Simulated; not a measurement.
GeH2Cl4O: molecular dynamics (part 1 of 4)

The run: molecular dynamics of GeH2Cl4O. Method and program: RKS BLYP-D4/def2-SVP.

It belongs to a series of runs on one base structure; here: dynamics from the highest image of the converged band.

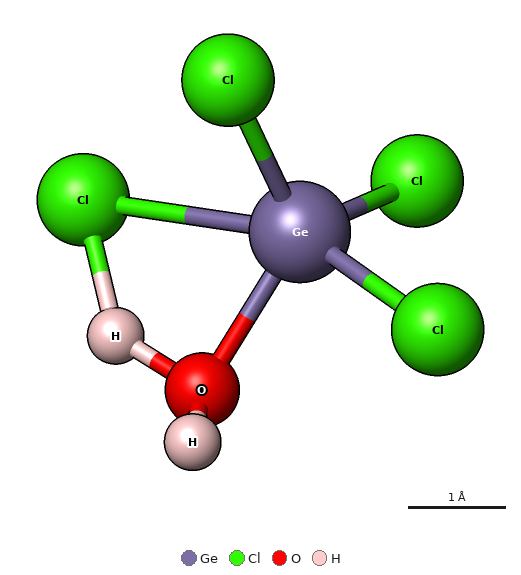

**Figure 1.** The input geometry (ball-and-stick view, seen at a tilt). Sticks mark near contacts.

**Input**
```yaml
crystal:
  periodic: [false, false, false]
  atoms:
    - { symbol: Ge, position_ang: [-0.364902, 0.078162, -0.218246] }
    - { symbol: Cl, position_ang: [-0.16705, 1.003572, 2.310135] }
    - { symbol: Cl, position_ang: [1.605131, -0.800526, 0.057277] }
    - { symbol: Cl, position_ang: [-0.529021, 2.102092, -0.962938] }
    - { symbol: Cl, position_ang: [-1.126093, -1.148248, -1.893812] }
    - { symbol: O, position_ang: [-1.843541, -0.46155, 0.9106] }
    - { symbol: H, position_ang: [-2.104759, -1.405991, 0.820183] }
    - { symbol: H, position_ang: [-1.346965, 0.002791, 1.885601] }
basis:
  gaussian: { orbitals: def2-SVP }
hamiltonian:
  xc: blyp
  dispersion: d4
md:
  timestep: 0.5
  n_steps: 200
  ensemble: nve
  temperature: 300.0
  initial_velocities: maxwell_boltzmann
  seed: 6435
```

Command:
```bash
dft run input.yaml --threads 4 --pin off --max-ram 5120MiB --backend cpu --events-out ev --progress --plain --runs-dir out
```

**Log**
```
Engine: dft, aarch64-unknown-linux-gnu
Functional definition: BLYP
  parameter beta = 0.0042
  parameter a = 0.04918
  parameter b = 0.132
  parameter c = 0.2533
  parameter d = 0.349
  exchange = b88_x(beta = beta)
  correlation = lyp_c(a = a, b = b, c = c, d = d)
1390 factors; their error is unknown
mean field evaluation 1: about -108662.3648 eV, gradient 5.8e1 eV
mean field evaluation 2: about -108630.5394 eV, gradient 1.4e2 eV
mean field evaluation 4: about -108667.8765 eV, gradient 1.1e1 eV
mean field evaluation 8: about -108668.1764 eV, gradient 5.7e-2 eV
mean field evaluation 16: about -108668.0890 eV, gradient 4.7e-5 eV
mean field -108668.08898519 eV, -3993.4786123293 hartree, gradient 4.7e-5 eV, S^2 0.000000; 0 other end points of the search recorded, 0 dependent functions left out
the calculation of the forces begins
reference -108668.08932619 eV, -3993.4786248609 hartree; 55, 55 occupied and 73, 73 virtual orbitals, 1390 factors
md step     0: t =     0.00 fs  T =   300.0 K  F+E_penalty+E_count = -108668.79813830 eV  E_kin = 0.232668 eV  conserved = -108668.56547030 eV  (27 SCF iters)
these checks for a lower state are left out or cut short: starts, cluster_reference, orbital_swaps, neighbouring_geometries, increment
1390 factors; their error is unknown
mean field -108668.08826959 eV, -3993.4785860316 hartree, gradient 1.9e-5 eV, S^2 0.000000; 0 other end points of the search recorded, 0 dependent functions left out
the calculation of the forces begins
reference -108668.08861060 eV, -3993.4785985635 hartree; 55, 55 occupied and 73, 73 virtual orbitals, 1390 factors
md step     1: t =     0.50 fs  T =   298.6 K  F+E_penalty+E_count = -108668.79704598 eV  E_kin = 0.231590 eV  conserved = -108668.56545565 eV  (29 SCF iters, 3 dispersion substeps)
[... from here on the SCF iterations and repeated set-up lines of each step are left out, up to the last step ...]
md step     2: t =     1.00 fs  T =   295.2 K  F+E_penalty+E_count = -108668.79435954 eV  E_kin = 0.228944 eV  conserved = -108668.56541566 eV  (29 SCF iters, 3 dispersion substeps)
md step     3: t =     1.50 fs  T =   290.5 K  F+E_penalty+E_count = -108668.79069694 eV  E_kin = 0.225330 eV  conserved = -108668.56536684 eV  (30 SCF iters, 3 dispersion substeps)
md step     4: t =     2.00 fs  T =   285.6 K  F+E_penalty+E_count = -108668.78681179 eV  E_kin = 0.221481 eV  conserved = -108668.56533039 eV  (30 SCF iters, 3 dispersion substeps)
md step     5: t =     2.50 fs  T =   281.0 K  F+E_penalty+E_count = -108668.78326796 eV  E_kin = 0.217947 eV  conserved = -108668.56532123 eV  (30 SCF iters, 3 dispersion substeps)
md step     6: t =     3.00 fs  T =   277.1 K  F+E_penalty+E_count = -108668.78021291 eV  E_kin = 0.214874 eV  conserved = -108668.56533940 eV  (30 SCF iters, 3 dispersion substeps)
md step     7: t =     3.50 fs  T =   273.4 K  F+E_penalty+E_count = -108668.77737712 eV  E_kin = 0.212007 eV  conserved = -108668.56537018 eV  (30 SCF iters, 3 dispersion substeps)
md step     8: t =     4.00 fs  T =   269.4 K  F+E_penalty+E_count = -108668.77429407 eV  E_kin = 0.208900 eV  conserved = -108668.56539375 eV  (29 SCF iters, 3 dispersion substeps)
md step     9: t =     4.50 fs  T =   264.6 K  F+E_penalty+E_count = -108668.77060316 eV  E_kin = 0.205207 eV  conserved = -108668.56539599 eV  (28 SCF iters, 3 dispersion substeps)
md step    10: t =     5.00 fs  T =   259.0 K  F+E_penalty+E_count = -108668.76626934 eV  E_kin = 0.200895 eV  conserved = -108668.56537478 eV  (28 SCF iters, 3 dispersion substeps)
md step    11: t =     5.50 fs  T =   253.1 K  F+E_penalty+E_count = -108668.76162156 eV  E_kin = 0.196283 eV  conserved = -108668.56533897 eV  (29 SCF iters, 3 dispersion substeps)
md step    12: t =     6.00 fs  T =   247.5 K  F+E_penalty+E_count = -108668.75721870 eV  E_kin = 0.191916 eV  conserved = -108668.56530314 eV  (29 SCF iters, 3 dispersion substeps)
md step    13: t =     6.50 fs  T =   242.8 K  F+E_penalty+E_count = -108668.75362272 eV  E_kin = 0.188342 eV  conserved = -108668.56528111 eV  (29 SCF iters, 3 dispersion substeps)
md step    14: t =     7.00 fs  T =   239.7 K  F+E_penalty+E_count = -108668.75117766 eV  E_kin = 0.185896 eV  conserved = -108668.56528213 eV  (29 SCF iters, 3 dispersion substeps)
md step    15: t =     7.50 fs  T =   238.0 K  F+E_penalty+E_count = -108668.74986752 eV  E_kin = 0.184560 eV  conserved = -108668.56530736 eV  (29 SCF iters, 3 dispersion substeps)
md step    16: t =     8.00 fs  T =   237.2 K  F+E_penalty+E_count = -108668.74929696 eV  E_kin = 0.183947 eV  conserved = -108668.56534967 eV  (29 SCF iters, 3 dispersion substeps)
md step    17: t =     8.50 fs  T =   236.5 K  F+E_penalty+E_count = -108668.74880063 eV  E_kin = 0.183404 eV  conserved = -108668.56539632 eV  (29 SCF iters, 3 dispersion substeps)
md step    18: t =     9.00 fs  T =   235.0 K  F+E_penalty+E_count = -108668.74765047 eV  E_kin = 0.182219 eV  conserved = -108668.56543133 eV  (29 SCF iters, 3 dispersion substeps)
md step    19: t =     9.50 fs  T =   231.9 K  F+E_penalty+E_count = -108668.74530342 eV  E_kin = 0.179861 eV  conserved = -108668.56544226 eV  (29 SCF iters, 3 dispersion substeps)
md step    20: t =    10.00 fs  T =   227.2 K  F+E_penalty+E_count = -108668.74159567 eV  E_kin = 0.176170 eV  conserved = -108668.56542554 eV  (29 SCF iters, 3 dispersion substeps)
md step    21: t =    10.50 fs  T =   221.0 K  F+E_penalty+E_count = -108668.73679368 eV  E_kin = 0.171404 eV  conserved = -108668.56538978 eV  (29 SCF iters, 3 dispersion substeps)
md step    22: t =    11.00 fs  T =   214.2 K  F+E_penalty+E_count = -108668.73145748 eV  E_kin = 0.166104 eV  conserved = -108668.56535319 eV  (30 SCF iters, 3 dispersion substeps)
md step    23: t =    11.50 fs  T =   207.4 K  F+E_penalty+E_count = -108668.72616340 eV  E_kin = 0.160830 eV  conserved = -108668.56533353 eV  (30 SCF iters, 3 dispersion substeps)
md step    24: t =    12.00 fs  T =   201.0 K  F+E_penalty+E_count = -108668.72123013 eV  E_kin = 0.155892 eV  conserved = -108668.56533833 eV  (30 SCF iters, 3 dispersion substeps)
md step    25: t =    12.50 fs  T =   195.0 K  F+E_penalty+E_count = -108668.71660302 eV  E_kin = 0.151243 eV  conserved = -108668.56536037 eV  (30 SCF iters, 3 dispersion substeps)
md step    26: t =    13.00 fs  T =   189.0 K  F+E_penalty+E_count = -108668.71196402 eV  E_kin = 0.146582 eV  conserved = -108668.56538202 eV  (30 SCF iters, 3 dispersion substeps)
md step    27: t =    13.50 fs  T =   182.6 K  F+E_penalty+E_count = -108668.70699680 eV  E_kin = 0.141610 eV  conserved = -108668.56538637 eV  (30 SCF iters, 3 dispersion substeps)
md step    28: t =    14.00 fs  T =   175.7 K  F+E_penalty+E_count = -108668.70164583 eV  E_kin = 0.136280 eV  conserved = -108668.56536622 eV  (30 SCF iters, 3 dispersion substeps)
md step    29: t =    14.50 fs  T =   168.8 K  F+E_penalty+E_count = -108668.69623048 eV  E_kin = 0.130904 eV  conserved = -108668.56532655 eV  (30 SCF iters, 3 dispersion substeps)
md step    30: t =    15.00 fs  T =   162.6 K  F+E_penalty+E_count = -108668.69136967 eV  E_kin = 0.126088 eV  conserved = -108668.56528150 eV  (30 SCF iters, 3 dispersion substeps)
md step    31: t =    15.50 fs  T =   158.0 K  F+E_penalty+E_count = -108668.68776617 eV  E_kin = 0.122519 eV  conserved = -108668.56524753 eV  (30 SCF iters, 3 dispersion substeps)
md step    32: t =    16.00 fs  T =   155.6 K  F+E_penalty+E_count = -108668.68595011 eV  E_kin = 0.120713 eV  conserved = -108668.56523749 eV  (30 SCF iters, 3 dispersion substeps)
md step    33: t =    16.50 fs  T =   155.8 K  F+E_penalty+E_count = -108668.68607701 eV  E_kin = 0.120820 eV  conserved = -108668.56525666 eV  (24 SCF iters, 3 dispersion substeps)
md step    34: t =    17.00 fs  T =   158.0 K  F+E_penalty+E_count = -108668.68784466 eV  E_kin = 0.122543 eV  conserved = -108668.56530121 eV  (29 SCF iters, 3 dispersion substeps)
md step    35: t =    17.50 fs  T =   161.4 K  F+E_penalty+E_count = -108668.69055437 eV  E_kin = 0.125195 eV  conserved = -108668.56535908 eV  (29 SCF iters, 3 dispersion substeps)
md step    36: t =    18.00 fs  T =   164.9 K  F+E_penalty+E_count = -108668.69330283 eV  E_kin = 0.127890 eV  conserved = -108668.56541304 eV  (30 SCF iters, 3 dispersion substeps)
md step    37: t =    18.50 fs  T =   167.4 K  F+E_penalty+E_count = -108668.69525325 eV  E_kin = 0.129807 eV  conserved = -108668.56544607 eV  (29 SCF iters, 3 dispersion substeps)
md step    38: t =    19.00 fs  T =   168.2 K  F+E_penalty+E_count = -108668.69590017 eV  E_kin = 0.130452 eV  conserved = -108668.56544785 eV  (29 SCF iters, 3 dispersion substeps)
md step    39: t =    19.50 fs  T =   167.4 K  F+E_penalty+E_count = -108668.69522588 eV  E_kin = 0.129806 eV  conserved = -108668.56542002 eV  (29 SCF iters, 3 dispersion substeps)
md step    40: t =    20.00 fs  T =   165.4 K  F+E_penalty+E_count = -108668.69367028 eV  E_kin = 0.128293 eV  conserved = -108668.56537695 eV  (30 SCF iters, 3 dispersion substeps)
md step    41: t =    20.50 fs  T =   163.2 K  F+E_penalty+E_count = -108668.69190932 eV  E_kin = 0.126571 eV  conserved = -108668.56533851 eV  (30 SCF iters, 3 dispersion substeps)
md step    42: t =    21.00 fs  T =   161.5 K  F+E_penalty+E_count = -108668.69054473 eV  E_kin = 0.125224 eV  conserved = -108668.56532072 eV  (30 SCF iters, 3 dispersion substeps)
md step    43: t =    21.50 fs  T =   160.6 K  F+E_penalty+E_count = -108668.68986265 eV  E_kin = 0.124537 eV  conserved = -108668.56532608 eV  (30 SCF iters, 3 dispersion substeps)
md step    44: t =    22.00 fs  T =   160.5 K  F+E_penalty+E_count = -108668.68979283 eV  E_kin = 0.124449 eV  conserved = -108668.56534371 eV  (30 SCF iters, 3 dispersion substeps)
md step    45: t =    22.50 fs  T =   160.8 K  F+E_penalty+E_count = -108668.69007141 eV  E_kin = 0.124714 eV  conserved = -108668.56535735 eV  (29 SCF iters, 3 dispersion substeps)
md step    46: t =    23.00 fs  T =   161.3 K  F+E_penalty+E_count = -108668.69048918 eV  E_kin = 0.125134 eV  conserved = -108668.56535549 eV  (30 SCF iters, 3 dispersion substeps)
md step    47: t =    23.50 fs  T =   162.1 K  F+E_penalty+E_count = -108668.69106991 eV  E_kin = 0.125732 eV  conserved = -108668.56533774 eV  (30 SCF iters, 3 dispersion substeps)
md step    48: t =    24.00 fs  T =   163.5 K  F+E_penalty+E_count = -108668.69208329 eV  E_kin = 0.126769 eV  conserved = -108668.56531412 eV  (30 SCF iters, 3 dispersion substeps)
md step    49: t =    24.50 fs  T =   165.8 K  F+E_penalty+E_count = -108668.69389749 eV  E_kin = 0.128598 eV  conserved = -108668.56529956 eV  (30 SCF iters, 3 dispersion substeps)
md step    50: t =    25.00 fs  T =   169.5 K  F+E_penalty+E_count = -108668.69675046 eV  E_kin = 0.131443 eV  conserved = -108668.56530735 eV  (30 SCF iters, 3 dispersion substeps)
md step    51: t =    25.50 fs  T =   174.3 K  F+E_penalty+E_count = -108668.70054362 eV  E_kin = 0.135199 eV  conserved = -108668.56534437 eV  (30 SCF iters, 3 dispersion substeps)
md step    52: t =    26.00 fs  T =   179.7 K  F+E_penalty+E_count = -108668.70474323 eV  E_kin = 0.139337 eV  conserved = -108668.56540659 eV  (30 SCF iters, 3 dispersion substeps)
md step    53: t =    26.50 fs  T =   184.3 K  F+E_penalty+E_count = -108668.70844727 eV  E_kin = 0.142969 eV  conserved = -108668.56547800 eV  (30 SCF iters, 3 dispersion substeps)
md step    54: t =    27.00 fs  T =   187.1 K  F+E_penalty+E_count = -108668.71063070 eV  E_kin = 0.145096 eV  conserved = -108668.56553440 eV  (30 SCF iters, 3 dispersion substeps)
md step    55: t =    27.50 fs  T =   186.9 K  F+E_penalty+E_count = -108668.71052200 eV  E_kin = 0.144973 eV  conserved = -108668.56554932 eV  (30 SCF iters, 3 dispersion substeps)
md step    56: t =    28.00 fs  T =   183.7 K  F+E_penalty+E_count = -108668.70800197 eV  E_kin = 0.142496 eV  conserved = -108668.56550566 eV  (30 SCF iters, 3 dispersion substeps)
md step    57: t =    28.50 fs  T =   178.5 K  F+E_penalty+E_count = -108668.70384868 eV  E_kin = 0.138441 eV  conserved = -108668.56540787 eV  (30 SCF iters, 3 dispersion substeps)
md step    58: t =    29.00 fs  T =   173.2 K  F+E_penalty+E_count = -108668.69964931 eV  E_kin = 0.134362 eV  conserved = -108668.56528700 eV  (30 SCF iters, 3 dispersion substeps)
md step    59: t =    29.50 fs  T =   170.4 K  F+E_penalty+E_count = -108668.69730947 eV  E_kin = 0.132117 eV  conserved = -108668.56519218 eV  (30 SCF iters, 3 dispersion substeps)
md step    60: t =    30.00 fs  T =   171.7 K  F+E_penalty+E_count = -108668.69830168 eV  E_kin = 0.133134 eV  conserved = -108668.56516777 eV  (30 SCF iters, 3 dispersion substeps)
md step    61: t =    30.50 fs  T =   177.6 K  F+E_penalty+E_count = -108668.70299765 eV  E_kin = 0.137769 eV  conserved = -108668.56522863 eV  (31 SCF iters, 3 dispersion substeps)
md step    62: t =    31.00 fs  T =   187.1 K  F+E_penalty+E_count = -108668.71044830 eV  E_kin = 0.145098 eV  conserved = -108668.56535064 eV  (31 SCF iters, 3 dispersion substeps)
md step    63: t =    31.50 fs  T =   197.6 K  F+E_penalty+E_count = -108668.71874987 eV  E_kin = 0.153266 eV  conserved = -108668.56548375 eV  (29 SCF iters, 3 dispersion substeps)
md step    64: t =    32.00 fs  T =   206.6 K  F+E_penalty+E_count = -108668.72580554 eV  E_kin = 0.160228 eV  conserved = -108668.56557740 eV  (30 SCF iters, 3 dispersion substeps)
md step    65: t =    32.50 fs  T =   212.1 K  F+E_penalty+E_count = -108668.73010160 eV  E_kin = 0.164498 eV  conserved = -108668.56560388 eV  (30 SCF iters)
md step    66: t =    33.00 fs  T =   213.5 K  F+E_penalty+E_count = -108668.73116091 eV  E_kin = 0.165598 eV  conserved = -108668.56556277 eV  (30 SCF iters)
md step    67: t =    33.50 fs  T =   211.6 K  F+E_penalty+E_count = -108668.72956568 eV  E_kin = 0.164090 eV  conserved = -108668.56547576 eV  (30 SCF iters)
md step    68: t =    34.00 fs  T =   207.9 K  F+E_penalty+E_count = -108668.72663372 eV  E_kin = 0.161260 eV  conserved = -108668.56537419 eV  (30 SCF iters)
md step    69: t =    34.50 fs  T =   204.6 K  F+E_penalty+E_count = -108668.72393547 eV  E_kin = 0.158648 eV  conserved = -108668.56528704 eV  (31 SCF iters)
md step    70: t =    35.00 fs  T =   203.2 K  F+E_penalty+E_count = -108668.72283084 eV  E_kin = 0.157596 eV  conserved = -108668.56523521 eV  (30 SCF iters)
md step    71: t =    35.50 fs  T =   204.9 K  F+E_penalty+E_count = -108668.72413510 eV  E_kin = 0.158908 eV  conserved = -108668.56522664 eV  (31 SCF iters)
md step    72: t =    36.00 fs  T =   209.8 K  F+E_penalty+E_count = -108668.72797370 eV  E_kin = 0.162713 eV  conserved = -108668.56526066 eV  (31 SCF iters)
md step    73: t =    36.50 fs  T =   217.2 K  F+E_penalty+E_count = -108668.73381258 eV  E_kin = 0.168489 eV  conserved = -108668.56532391 eV  (30 SCF iters)
md step    74: t =    37.00 fs  T =   226.0 K  F+E_penalty+E_count = -108668.74065443 eV  E_kin = 0.175256 eV  conserved = -108668.56539827 eV  (30 SCF iters)
md step    75: t =    37.50 fs  T =   234.5 K  F+E_penalty+E_count = -108668.74732729 eV  E_kin = 0.181862 eV  conserved = -108668.56546482 eV  (29 SCF iters)
md step    76: t =    38.00 fs  T =   241.5 K  F+E_penalty+E_count = -108668.75278850 eV  E_kin = 0.187280 eV  conserved = -108668.56550886 eV  (30 SCF iters)
md step    77: t =    38.50 fs  T =   246.1 K  F+E_penalty+E_count = -108668.75635646 eV  E_kin = 0.190832 eV  conserved = -108668.56552423 eV  (30 SCF iters)
md step    78: t =    39.00 fs  T =   247.9 K  F+E_penalty+E_count = -108668.75780950 eV  E_kin = 0.192297 eV  conserved = -108668.56551278 eV  (30 SCF iters)
md step    79: t =    39.50 fs  T =   247.4 K  F+E_penalty+E_count = -108668.75735821 eV  E_kin = 0.191878 eV  conserved = -108668.56548028 eV  (30 SCF iters)
md step    80: t =    40.00 fs  T =   245.1 K  F+E_penalty+E_count = -108668.75555397 eV  E_kin = 0.190122 eV  conserved = -108668.56543206 eV  (30 SCF iters)
md step    81: t =    40.50 fs  T =   242.2 K  F+E_penalty+E_count = -108668.75319394 eV  E_kin = 0.187820 eV  conserved = -108668.56537408 eV  (29 SCF iters)
md step    82: t =    41.00 fs  T =   239.7 K  F+E_penalty+E_count = -108668.75121273 eV  E_kin = 0.185895 eV  conserved = -108668.56531763 eV  (30 SCF iters)
md step    83: t =    41.50 fs  T =   238.8 K  F+E_penalty+E_count = -108668.75049983 eV  E_kin = 0.185219 eV  conserved = -108668.56528054 eV  (31 SCF iters)
md step    84: t =    42.00 fs  T =   240.3 K  F+E_penalty+E_count = -108668.75163273 eV  E_kin = 0.186354 eV  conserved = -108668.56527859 eV  (31 SCF iters)
md step    85: t =    42.50 fs  T =   244.1 K  F+E_penalty+E_count = -108668.75464097 eV  E_kin = 0.189326 eV  conserved = -108668.56531489 eV  (31 SCF iters)
md step    86: t =    43.00 fs  T =   249.6 K  F+E_penalty+E_count = -108668.75896138 eV  E_kin = 0.193585 eV  conserved = -108668.56537597 eV  (30 SCF iters)
md step    87: t =    43.50 fs  T =   255.6 K  F+E_penalty+E_count = -108668.76364245 eV  E_kin = 0.198204 eV  conserved = -108668.56543832 eV  (30 SCF iters)
md step    88: t =    44.00 fs  T =   260.7 K  F+E_penalty+E_count = -108668.76769342 eV  E_kin = 0.202212 eV  conserved = -108668.56548183 eV  (30 SCF iters)
md step    89: t =    44.50 fs  T =   264.2 K  F+E_penalty+E_count = -108668.77039180 eV  E_kin = 0.204894 eV  conserved = -108668.56549775 eV  (29 SCF iters)
md step    90: t =    45.00 fs  T =   265.5 K  F+E_penalty+E_count = -108668.77143109 eV  E_kin = 0.205944 eV  conserved = -108668.56548758 eV  (29 SCF iters)
md step    91: t =    45.50 fs  T =   264.9 K  F+E_penalty+E_count = -108668.77091378 eV  E_kin = 0.205456 eV  conserved = -108668.56545790 eV  (30 SCF iters)
md step    92: t =    46.00 fs  T =   262.8 K  F+E_penalty+E_count = -108668.76926561 eV  E_kin = 0.203851 eV  conserved = -108668.56541457 eV  (29 SCF iters)
md step    93: t =    46.50 fs  T =   260.2 K  F+E_penalty+E_count = -108668.76714706 eV  E_kin = 0.201785 eV  conserved = -108668.56536215 eV  (30 SCF iters)
md step    94: t =    47.00 fs  T =   258.0 K  F+E_penalty+E_count = -108668.76537723 eV  E_kin = 0.200071 eV  conserved = -108668.56530591 eV  (30 SCF iters)
md step    95: t =    47.50 fs  T =   257.3 K  F+E_penalty+E_count = -108668.76483697 eV  E_kin = 0.199581 eV  conserved = -108668.56525605 eV  (30 SCF iters)
md step    96: t =    48.00 fs  T =   259.3 K  F+E_penalty+E_count = -108668.76630090 eV  E_kin = 0.201073 eV  conserved = -108668.56522807 eV  (29 SCF iters)
md step    97: t =    48.50 fs  T =   264.3 K  F+E_penalty+E_count = -108668.77019301 eV  E_kin = 0.204954 eV  conserved = -108668.56523859 eV  (29 SCF iters)
md step    98: t =    49.00 fs  T =   272.1 K  F+E_penalty+E_count = -108668.77633410 eV  E_kin = 0.211036 eV  conserved = -108668.56529772 eV  (30 SCF iters)
md step    99: t =    49.50 fs  T =   281.6 K  F+E_penalty+E_count = -108668.78380533 eV  E_kin = 0.218406 eV  conserved = -108668.56539965 eV  (30 SCF iters)
md step   100: t =    50.00 fs  T =   290.8 K  F+E_penalty+E_count = -108668.79105553 eV  E_kin = 0.225536 eV  conserved = -108668.56551964 eV  (29 SCF iters)
md step   101: t =    50.50 fs  T =   297.4 K  F+E_penalty+E_count = -108668.79629905 eV  E_kin = 0.230681 eV  conserved = -108668.56561816 eV  (30 SCF iters)
md step   102: t =    51.00 fs  T =   299.8 K  F+E_penalty+E_count = -108668.79813506 eV  E_kin = 0.232483 eV  conserved = -108668.56565201 eV  (30 SCF iters)
md step   103: t =    51.50 fs  T =   297.3 K  F+E_penalty+E_count = -108668.79620166 eV  E_kin = 0.230609 eV  conserved = -108668.56559271 eV  (30 SCF iters)
```

The BLYP-D4/def2-SVP dynamics run behind this (8 atoms in its input) took 6.1 min of wall time on 4 threads of Arm Neoverse V1, with a peak memory of 0.21 GiB. The host was shared with other jobs. The program was a development build.
